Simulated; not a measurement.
Geometry relaxation, with input and output: C$_{2}$H$_{4}$BrCl (charge +1)

- system: C$_{2}$H$_{4}$BrCl, charge +1, multiplicity 2
- method: HF/STO-3G, UHF

The geometry was optimised with HF/STO-3G. Figures and captions count atoms from 1; the log counts them from 0 in places.

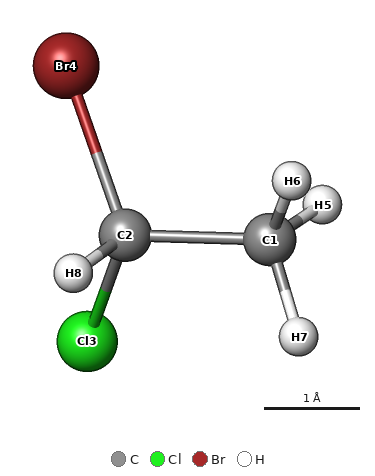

The structure as given in the input (ball-and-stick view, seen at a tilt; atoms are numbered from 1 in the order of the input).

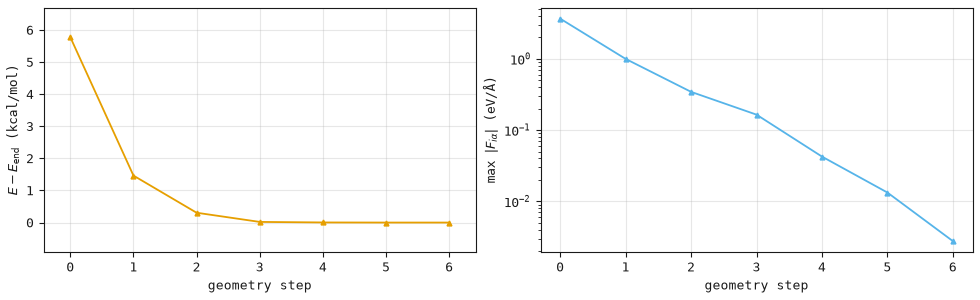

Progress of the relaxation, step by step (the first geometry is step 0 here and step 1 in the log).

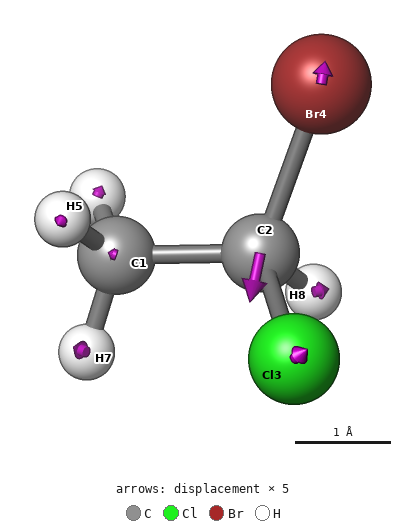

The starting structure with the displacements as pink arrows, magnified 5 times (ball-and-stick view, seen at an oblique angle). The two geometries are laid on each other by the best rigid fit. After 6 geometry steps the energy has fallen by 5.78 kcal/mol. Largest force component: 3.7 eV/Å at the start, 0.0028 eV/Å at the end. C2 moves most after the best rigid fit: 0.11 Å. Largest moves by element: C 0.11 Å, Br 0.05 Å, Cl 0.05 Å, H 0.04 Å. Among the contacts that change: C2–Br4 1.917 → 2.071 Å, C2–Cl3 1.827 → 1.784 Å, C2–H8 1.094 → 1.101 Å. Among the angles that change: Br4–C2–H8 108.1° → 101.1°, Cl3–C2–H8 105.2° → 110.4°, C1–C2–Cl3 109.4° → 114.5°. (Atoms are counted from 1 in the order of the input.)

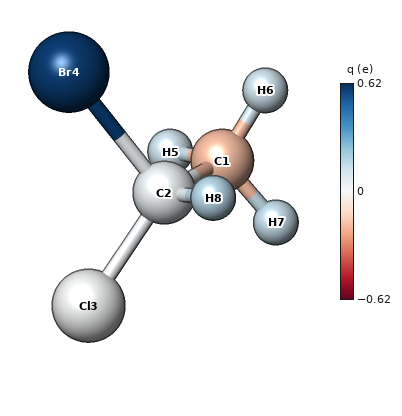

Mulliken charges, as the colour of each atom (ball-and-stick view, seen at a tilt; atoms are numbered from 1 in the order of the input). By element: C −0.18 to +0.03, Cl +0.01, Br +0.59 and H +0.12 to +0.17 e.

The input that produced these results follows, with the program's output.

Input file
```yaml
crystal:
  periodic: [false, false, false]
  atoms:
    - {symbol: C, position_ang: [0.164709, 0.828485, 0.022063]}
    - {symbol: C, position_ang: [-0.131726, -0.685484, 0.101981]}
    - {symbol: Cl, position_ang: [1.339862, -1.620641, -0.443307]}
    - {symbol: Br, position_ang: [-1.690855, -1.170710, -0.902529]}
    - {symbol: H, position_ang: [0.353862, 1.128079, -1.004282]}
    - {symbol: H, position_ang: [-0.688904, 1.383696, 0.402015]}
    - {symbol: H, position_ang: [1.036925, 1.062458, 0.626146]}
    - {symbol: H, position_ang: [-0.291973, -0.982883, 1.142114]}
basis:
  gaussian:
    orbitals: STO-3G
total_charge: 1
magnetization:
  spin_polarized: true
  initial_magnetization: 1
hamiltonian:
  xc: hf
relax: {}
```

Launched with:
```bash
dft run molecule.yaml --threads 1 --pin off --max-ram 3480MiB --events-out events.jsonl --progress --plain --runs-dir runs
```

Output
```
The last accepted step is kept in runs//last_step.txt (removed where the run ends without a failure and the disk answers)
Functional definition: HF
  name "HF"
  exchange = exact_x
  correlation = 0
509 factors; integrals over basis functions are off by at most 1.4e-5 eV
mean field evaluation 1: about -83700.9108 eV, gradient 1.9e1 eV
mean field evaluation 2: about -83701.0263 eV, gradient 1.9e1 eV
mean field evaluation 4: about -83704.4151 eV, gradient 2.3e0 eV
mean field evaluation 8: about -83704.6399 eV, gradient 1.2e-2 eV
mean field evaluation 16: about -83704.6381 eV, gradient 6.7e-6 eV
mean field evaluation 32: about -83704.6086 eV, gradient 1.9e-2 eV
mean field evaluation 64: about -83703.5527 eV, gradient 3.1e-1 eV
mean field evaluation 96: about -83704.6359 eV, gradient 2.3e-1 eV
mean field -83704.63806129 eV, -3076.0887117110 hartree, gradient 6.7e-6 eV, S^2 0.753972; 3 other end points of the search recorded, 0 dependent functions left out
the calculation of the forces begins
reference -83704.63806129 eV, -3076.0887117110 hartree; 34, 33 occupied and 7, 8 virtual orbitals, 509 factors
relax step   1: F+E_penalty+E_count = -83704.63806129 eV  Δ(F+E_penalty+E_count) = +0.000e0 eV  max|allowed force component| = 3.669e0 eV/Å  Δτ_max = 0.0000 Å  (180 SCF iters, accepted)
these checks for a lower state are left out or cut short: starts, cluster_reference, orbital_swaps, neighbouring_geometries, increment
509 factors; integrals over basis functions are off by at most 1.6e-5 eV
mean field evaluation 128: about -83704.8251 eV, gradient 9.0e-6 eV
mean field -83704.82507912 eV, -3076.0955844896 hartree, gradient 9.0e-6 eV, S^2 0.755261; 0 other end points of the search recorded, 0 dependent functions left out
the calculation of the forces begins
reference -83704.82507912 eV, -3076.0955844896 hartree; 34, 33 occupied and 7, 8 virtual orbitals, 509 factors
relax step   2: F+E_penalty+E_count = -83704.82507912 eV  Δ(F+E_penalty+E_count) = -1.870e-1 eV  max|allowed force component| = 9.987e-1 eV/Å  Δτ_max = 0.0893 Å  (51 SCF iters, accepted)
these checks for a lower state are left out or cut short: starts, cluster_reference, orbital_swaps, neighbouring_geometries, increment
509 factors; integrals over basis functions are off by at most 1.5e-5 eV
mean field -83704.87527282 eV, -3076.0974290740 hartree, gradient 7.7e-6 eV, S^2 0.757750; 0 other end points of the search recorded, 0 dependent functions left out
the calculation of the forces begins
reference -83704.87527282 eV, -3076.0974290740 hartree; 34, 33 occupied and 7, 8 virtual orbitals, 509 factors
relax step   3: F+E_penalty+E_count = -83704.87527282 eV  Δ(F+E_penalty+E_count) = -5.019e-2 eV  max|allowed force component| = 3.443e-1 eV/Å  Δτ_max = 0.0918 Å  (55 SCF iters, accepted)
these checks for a lower state are left out or cut short: starts, cluster_reference, orbital_swaps, neighbouring_geometries, increment
509 factors; integrals over basis functions are off by at most 1.5e-5 eV
mean field -83704.88768731 eV, -3076.0978852980 hartree, gradient 4.5e-6 eV, S^2 0.757299; 0 other end points of the search recorded, 0 dependent functions left out
the calculation of the forces begins
reference -83704.88768731 eV, -3076.0978852980 hartree; 34, 33 occupied and 7, 8 virtual orbitals, 509 factors
relax step   4: F+E_penalty+E_count = -83704.88768731 eV  Δ(F+E_penalty+E_count) = -1.241e-2 eV  max|allowed force component| = 1.648e-1 eV/Å  Δτ_max = 0.0274 Å  (48 SCF iters, accepted)
these checks for a lower state are left out or cut short: starts, cluster_reference, orbital_swaps, neighbouring_geometries, increment
509 factors; integrals over basis functions are off by at most 1.5e-5 eV
mean field evaluation 160: about -83704.8884 eV, gradient 7.3e-6 eV
mean field -83704.88840992 eV, -3076.0979118535 hartree, gradient 7.3e-6 eV, S^2 0.757292; 0 other end points of the search recorded, 0 dependent functions left out
the calculation of the forces begins
reference -83704.88840992 eV, -3076.0979118535 hartree; 34, 33 occupied and 7, 8 virtual orbitals, 509 factors
relax step   5: F+E_penalty+E_count = -83704.88840992 eV  Δ(F+E_penalty+E_count) = -7.226e-4 eV  max|allowed force component| = 4.252e-2 eV/Å  Δτ_max = 0.0134 Å  (47 SCF iters, accepted)
these checks for a lower state are left out or cut short: starts, cluster_reference, orbital_swaps, neighbouring_geometries, increment
509 factors; integrals over basis functions are off by at most 1.5e-5 eV
mean field -83704.88854353 eV, -3076.0979167635 hartree, gradient 7.4e-6 eV, S^2 0.757309; 0 other end points of the search recorded, 0 dependent functions left out
the calculation of the forces begins
reference -83704.88854353 eV, -3076.0979167635 hartree; 34, 33 occupied and 7, 8 virtual orbitals, 509 factors
relax step   6: F+E_penalty+E_count = -83704.88854353 eV  Δ(F+E_penalty+E_count) = -1.336e-4 eV  max|allowed force component| = 1.331e-2 eV/Å  Δτ_max = 0.0039 Å  (50 SCF iters, accepted)
these checks for a lower state are left out or cut short: starts, cluster_reference, orbital_swaps, neighbouring_geometries, increment
509 factors; integrals over basis functions are off by at most 1.5e-5 eV
mean field -83704.88854999 eV, -3076.0979170007 hartree, gradient 7.2e-6 eV, S^2 0.757307; 0 other end points of the search recorded, 0 dependent functions left out
the calculation of the forces begins
reference -83704.88854999 eV, -3076.0979170007 hartree; 34, 33 occupied and 7, 8 virtual orbitals, 509 factors
relax step   7: F+E_penalty+E_count = -83704.88854999 eV  Δ(F+E_penalty+E_count) = -6.454e-6 eV  max|allowed force component| = 2.771e-3 eV/Å  Δτ_max = 0.0017 Å  (48 SCF iters, accepted)
509 factors; integrals over basis functions are off by at most 1.5e-5 eV
mean field evaluation 192: about -83704.8885 eV, gradient 8.2e-6 eV
mean field evaluation 224: about -83704.8669 eV, gradient 1.4e-2 eV
mean field evaluation 256: about -83703.0037 eV, gradient 4.6e0 eV
mean field evaluation 288: about -83704.8866 eV, gradient 1.3e-2 eV
mean field -83704.88854999 eV, -3076.0979170007 hartree, gradient 8.2e-6 eV, S^2 0.757307; 3 other end points of the search recorded, 0 dependent functions left out
the calculation of the forces begins
reference -83704.88854999 eV, -3076.0979170007 hartree; 34, 33 occupied and 7, 8 virtual orbitals, 509 factors
Total energy: -83704.88854999 eV, -3076.0979170007 hartree
Atom 0 at     0.163345     0.847459     0.016323 Å, force    -0.002771     0.000461     0.001659 eV/Å
Atom 1 at    -0.033049    -0.678946     0.146336 Å, force     0.000283     0.000093    -0.000273 eV/Å
Atom 2 at     1.326703    -1.655004    -0.472024 Å, force     0.001401    -0.000580    -0.000321 eV/Å
Atom 3 at    -1.738548    -1.170270    -0.920830 Å, force     0.000078     0.000631     0.001110 eV/Å
Atom 4 at     0.374752     1.132212    -1.011831 Å, force     0.000863     0.000368    -0.000395 eV/Å
Atom 5 at    -0.711231     1.376054     0.390223 Å, force     0.000336    -0.000225    -0.000969 eV/Å
Atom 6 at     1.023527     1.100127     0.637051 Å, force     0.000680    -0.000466    -0.000580 eV/Å
Atom 7 at    -0.313599    -1.008631     1.158953 Å, force    -0.000869    -0.000281    -0.000231 eV/Å
Dipole moment:    -0.471462     0.360329     0.284694 e Å
```

Trajectory as extended XYZ (Å, eV, eV/Å), 7 frames, from step=1 to step=7
```
8
Properties=species:S:1:pos:R:3:forces:R:3 step=1 energy=-83704.63806
C     0.1647    0.8285    0.0221   -0.8211   0.5505  -0.4813
C    -0.1317   -0.6855    0.1020    3.6686   0.0292   1.2060
Cl    1.3399   -1.6206   -0.4433   -0.7197   0.1754  -0.0077
Br   -1.6909   -1.1707   -0.9025   -1.6893  -0.4553  -0.9883
H     0.3539    1.1281   -1.0043    0.1206   0.0404  -0.0725
H    -0.6889    1.3837    0.4020   -0.0148   0.1231   0.0949
H     1.0369    1.0625    0.6261    0.0808  -0.2948   0.1131
H    -0.2920   -0.9829    1.1421   -0.6250  -0.1685   0.1359
8
Properties=species:S:1:pos:R:3:forces:R:3 step=2 energy=-83704.82508
C     0.1476    0.8515    0.0114    0.3336  -0.2449   0.0525
C    -0.0482   -0.6864    0.1335    0.9347   0.0481   0.4481
Cl    1.3371   -1.6867   -0.4714   -0.4810   0.5023   0.2611
Br   -1.6839   -1.1519   -0.8980   -0.9987  -0.3346  -0.6574
H     0.3564    1.1498   -1.0138    0.0060  -0.0585   0.0013
H    -0.7134    1.3953    0.3969   -0.0289  -0.1484   0.0276
H     1.0161    1.0734    0.6287    0.0492   0.1736   0.0106
H    -0.3198   -1.0021    1.1569    0.1851   0.0626  -0.1437
8
Properties=species:S:1:pos:R:3:forces:R:3 step=3 energy=-83704.87527
C     0.1634    0.8508    0.0165   -0.1680  -0.2556  -0.1136
C    -0.0461   -0.6827    0.1408    0.3443   0.1568  -0.0033
Cl    1.3383   -1.6520   -0.4634   -0.3396   0.1243   0.0365
Br   -1.7574   -1.1875   -0.9400    0.3235   0.0817   0.2399
H     0.3712    1.1407   -1.0115   -0.0017  -0.0068   0.0200
H    -0.7048    1.3843    0.3998    0.0173  -0.0131  -0.0081
H     1.0302    1.0857    0.6341    0.0119   0.0105   0.0166
H    -0.3029   -0.9962    1.1678   -0.1877  -0.0978  -0.1881
8
Properties=species:S:1:pos:R:3:forces:R:3 step=4 energy=-83704.88769
C     0.1644    0.8518    0.0162   -0.0560  -0.1648   0.0064
C    -0.0357   -0.6786    0.1463    0.0649   0.0433   0.0069
Cl    1.3253   -1.6578   -0.4730   -0.0489   0.0510   0.0416
Br   -1.7365   -1.1801   -0.9239    0.0008   0.0328   0.0144
H     0.3733    1.1379   -1.0124    0.0014  -0.0102   0.0107
H    -0.7094    1.3797    0.3939    0.0184   0.0054  -0.0029
H     1.0273    1.0973    0.6359   -0.0026   0.0219  -0.0005
H    -0.3167   -1.0073    1.1612    0.0220   0.0206  -0.0765
8
Properties=species:S:1:pos:R:3:forces:R:3 step=5 energy=-83704.88841
C     0.1630    0.8470    0.0166   -0.0003  -0.0065  -0.0226
C    -0.0324   -0.6786    0.1464   -0.0052   0.0015  -0.0217
Cl    1.3260   -1.6540   -0.4738    0.0172  -0.0135  -0.0056
Br   -1.7387   -1.1676   -0.9196   -0.0062  -0.0069   0.0001
H     0.3769    1.1287   -1.0118   -0.0016   0.0252   0.0048
H    -0.7129    1.3742    0.3885   -0.0040   0.0162  -0.0043
H     1.0212    1.0999    0.6392    0.0175   0.0116   0.0069
H    -0.3112   -1.0067    1.1587   -0.0173  -0.0276   0.0425
8
Properties=species:S:1:pos:R:3:forces:R:3 step=6 energy=-83704.88854
C     0.1633    0.8472    0.0162    0.0058   0.0133   0.0003
C    -0.0328   -0.6790    0.1464   -0.0008  -0.0045  -0.0004
Cl    1.3261   -1.6556   -0.4731    0.0021   0.0016   0.0007
Br   -1.7389   -1.1701   -0.9201   -0.0004   0.0001   0.0021
H     0.3762    1.1325   -1.0116   -0.0013  -0.0053   0.0020
H    -0.7118    1.3758    0.3888   -0.0024  -0.0006   0.0004
H     1.0224    1.1006    0.6382   -0.0008  -0.0037  -0.0020
H    -0.3125   -1.0085    1.1593   -0.0022  -0.0009  -0.0030
8
Properties=species:S:1:pos:R:3:forces:R:3 step=7 energy=-83704.88855
C     0.1633    0.8475    0.0163   -0.0028   0.0005   0.0017
C    -0.0330   -0.6789    0.1463    0.0003   0.0001  -0.0003
Cl    1.3267   -1.6550   -0.4720    0.0014  -0.0006  -0.0003
Br   -1.7385   -1.1703   -0.9208    0.0001   0.0006   0.0011
H     0.3748    1.1322   -1.0118    0.0009   0.0004  -0.0004
H    -0.7112    1.3761    0.3902    0.0003  -0.0002  -0.0010
H     1.0235    1.1001    0.6371    0.0007  -0.0005  -0.0006
H    -0.3136   -1.0086    1.1590   -0.0009  -0.0003  -0.0002
```

Summary

```json
{"quantity": "outcome", "value": "converged"}
{"quantity": "total energy", "value": "−3076.097917 hartree"}
{"quantity": "basis functions", "value": "41"}
{"quantity": "largest force", "value": "0.003 eV/Å"}
{"quantity": "⟨S²⟩", "value": "0.757"}
{"quantity": "SCF solution under orbital rotations", "value": "stable"}
{"quantity": "hardware", "value": "1 thread of Arm Neoverse V2, 240 GiB of memory available, shared host"}
{"quantity": "wall time", "value": "13 s"}
{"quantity": "peak memory", "value": "0.14 GiB"}
```
